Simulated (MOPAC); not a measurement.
# SiNH4O (SMILES [O]N[SiH3]) at MNDOD

What is the electrostatic solvation energy at fixed shape (COSMO, thf) of SiNH4O at MNDOD? 

The results are computed with MOPAC 23.2.5.

4 further runs of the same task are left out: 1 that didn't finish, 3 set aside as unsound or not needed.

### 1 Starting point

The species is SiNH4O (7 atoms), meant as a doublet with charge 0. As SMILES, `[O]N[SiH3]`. The coordinates come from a GFN2-xTB relaxation.

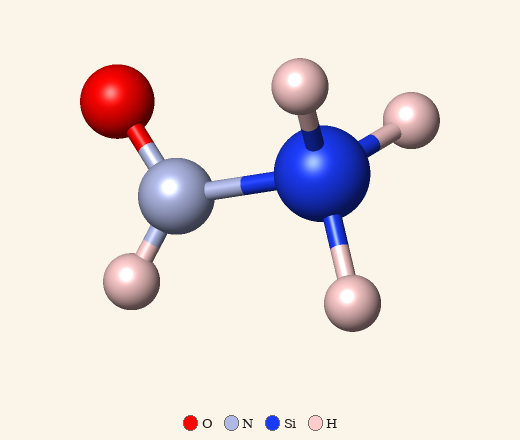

The structure, seen from a chosen angle (oxygen red, nitrogen light blue, silicon blue, hydrogen pink).

### 2 The charge distribution at MNDOD

calc.mop reads:

```
MNDOD UHF SHIFT=20 HYPERFINE ITRY=70 BONDS DOUBLET ENPART DENSITY 1SCF AUX(PRECISION=6) THREADS=1
H4NOSi properties

O     0.000000  0    0.000000  0    0.000000  0   0   0   0
N     1.282719  1    0.000000  0    0.000000  0   1   0   0
Si    1.756317  1  120.461690  1    0.000000  0   2   1   0
H     1.022403  1  114.417940  1 -179.965550  1   2   1   3
H     1.461736  1  101.441250  1   -0.322260  1   3   2   4
H     1.460141  1  113.856060  1 -115.298400  1   3   5   2
H     1.459836  1  111.507480  1  130.596150  1   3   6   5
```

Started as:

```bash
mopac calc.mop
```

calc.out:

```text
MOPAC v23.2.5
MNDOD CALCULATION RESULTS
[...]
           Empirical Formula: H4 N O Si  =     7 atoms
      MOLECULAR POINT GROUP   :   Cs
[...]
     SCF FIELD WAS ACHIEVED
[...]
          FINAL HEAT OF FORMATION =         15.27727 KCAL/MOL =      63.92009 KJ/MOL
          COSMO AREA              =        100.17 SQUARE ANGSTROMS
          COSMO VOLUME            =         86.53 CUBIC ANGSTROMS
          IONIZATION POTENTIAL    =         10.816493 EV
          ALPHA SOMO LUMO (EV)    =        -10.816  1.118
          BETA  SOMO LUMO (EV)    =        -11.318  0.363
          NO. OF ALPHA ELECTRONS  =         10
          NO. OF BETA  ELECTRONS  =          9
          MOLECULAR WEIGHT        =         62.1232         POINT GROUP:  Cs
[...]
                             CARTESIAN COORDINATES
   1    O        0.000000000     0.000000000     0.000000000
   2    N        1.282719000     0.000000000     0.000000000
   3   Si        2.173105214     1.513889624     0.000000000
   4    H        1.705369722    -0.930953247    -0.000559751
   5    H        3.555018732     1.037510823     0.007099170
   6    H        1.805951597     2.242813066    -1.210735552
   7    H        1.794354743     2.249117229     1.202958685
           Empirical Formula: H4 N O Si  =     7 atoms
      MOLECULAR POINT GROUP   :   Cs
[...]
              NET ATOMIC CHARGES AND DIPOLE CONTRIBUTIONS
  ATOM NO.   TYPE          CHARGE      No. of ELECS.   s-Pop       p-Pop       d-Pop
    1          O          -0.165700        6.1657     1.92123     4.24447
    2          N          -0.347245        5.3472     1.51580     3.83145
    3         Si           1.166506        2.8335     0.99398     1.58023     0.25929
    4          H           0.181605        0.8184     0.81840
    5          H          -0.285817        1.2858     1.28582
    6          H          -0.274778        1.2748     1.27478
    7          H          -0.274570        1.2746     1.27457
 DIPOLE           X         Y         Z       TOTAL
 POINT-CHG.     1.893     0.320     0.001     1.920
 HYBRID         0.165    -0.475    -0.000     0.503
 SUM            2.059    -0.155     0.001     2.065
[...]
                    (S**2)  =    0.751238
[...]
 * JOB ENDED NORMALLY *
[...]
```

Run time: 0.04 s. Hardware: 1 thread of Arm Neoverse N1, shared host.

### 3 The energy at MNDOD (COSMO thf)

run.mop reads:

```
MNDOD DOUBLET 1SCF PRECISE EPS=7.43 DISP THREADS=1 AUX(PRECISION=6)

[O]N[SiH3]
O
N 1 r2
Si 2 r3 1 a3
H 2 r4 1 a4 3 d4
H 3 r5 2 a5 4 d5
H 3 r6 5 a6 2 d6
H 3 r7 6 a7 5 d7

r2 1.282719
r3 1.756317
a3 120.461690
r4 1.022403
a4 114.417940
d4 -179.965550
r5 1.461736
a5 101.441250
d5 -0.322260
r6 1.460141
a6 113.856060
d6 -115.298400
r7 1.459836
a7 111.507480
d7 130.596150
```

Started as:

```bash
mopac run.mop
```

run.out:

```text
MOPAC v23.2.5
MNDOD CALCULATION RESULTS
[...]
           Empirical Formula: H4 N O Si  =     7 atoms
      MOLECULAR POINT GROUP   :   Cs
[...]
     SCF FIELD WAS ACHIEVED
[...]
                              SUM =         11.01339 KCAL/MOL = FINAL HEAT OF FORMATION
          VAN DER WAALS AREA      =        100.17 SQUARE ANGSTROMS
          TOTAL ENERGY            =       -670.61417 EV
          ELECTRONIC ENERGY       =       -794.70940 EV
          CORE-CORE REPULSION     =        124.09523 EV
          DIELECTRIC ENERGY       =         -0.21284 EV
          COSMO AREA              =        100.17 SQUARE ANGSTROMS
          COSMO VOLUME            =         86.53 CUBIC ANGSTROMS
          IONIZATION POTENTIAL    =         10.842308 EV
          ALPHA SOMO LUMO (EV)    =        -10.842  1.195
          BETA  SOMO LUMO (EV)    =        -11.420  0.201
[...]
                             CARTESIAN COORDINATES
   1    O        0.000000000     0.000000000     0.000000000
   2    N        1.282719000     0.000000000     0.000000000
   3   Si        2.173105214     1.513889624     0.000000000
   4    H        1.705369722    -0.930953247    -0.000559751
   5    H        3.555018732     1.037510823     0.007099170
   6    H        1.805951597     2.242813066    -1.210735552
   7    H        1.794354743     2.249117229     1.202958685
           Empirical Formula: H4 N O Si  =     7 atoms
      MOLECULAR POINT GROUP   :   Cs
[...]
              NET ATOMIC CHARGES AND DIPOLE CONTRIBUTIONS
  ATOM NO.   TYPE          CHARGE      No. of ELECS.   s-Pop       p-Pop       d-Pop
    1          O          -0.221812        6.2218     1.91968     4.30214
    2          N          -0.326414        5.3264     1.51710     3.80931
    3         Si           1.219606        2.7804     0.98171     1.54212     0.25656
    4          H           0.211884        0.7881     0.78812
    5          H          -0.292678        1.2927     1.29268
    6          H          -0.295709        1.2957     1.29571
    7          H          -0.294876        1.2949     1.29488
 DIPOLE           X         Y         Z       TOTAL
 POINT-CHG.     2.350     0.091     0.005     2.352
 HYBRID         0.145    -0.401    -0.002     0.426
 SUM            2.496    -0.309     0.003     2.515
[...]
                    (S**2)  =    0.751327
[...]
 * JOB ENDED NORMALLY *
[...]
```

Wall time 0.04 s (1 thread of Arm Neoverse N1, shared host).

### 4 Summary of results

At MNDOD:

```
                                        quantity          value
                        gas phase: dipole moment         2.06 D
           gas phase: HOMO energy (over α and β)      -10.82 eV
           gas phase: LUMO energy (over α and β)        0.36 eV
                    gas phase: heat of formation  15.3 kcal/mol
                                 gas phase: ⟨S²⟩          0.751
                        COSMO, thf: total energy   -24.64462 Eh
                       COSMO, thf: dipole moment         2.51 D
          COSMO, thf: HOMO energy (over α and β)      -10.84 eV
          COSMO, thf: LUMO energy (over α and β)        0.20 eV
                   COSMO, thf: heat of formation  11.0 kcal/mol
                                COSMO, thf: ⟨S²⟩          0.751
energy change from gas to solvent at fixed shape      -0.185 eV
```

In words: The solvent model (COSMO, thf) lowers the energy by 0.18 eV (−4.3 kcal/mol) at the same shape. It holds the electrostatic part alone, without cavity or dispersion terms.
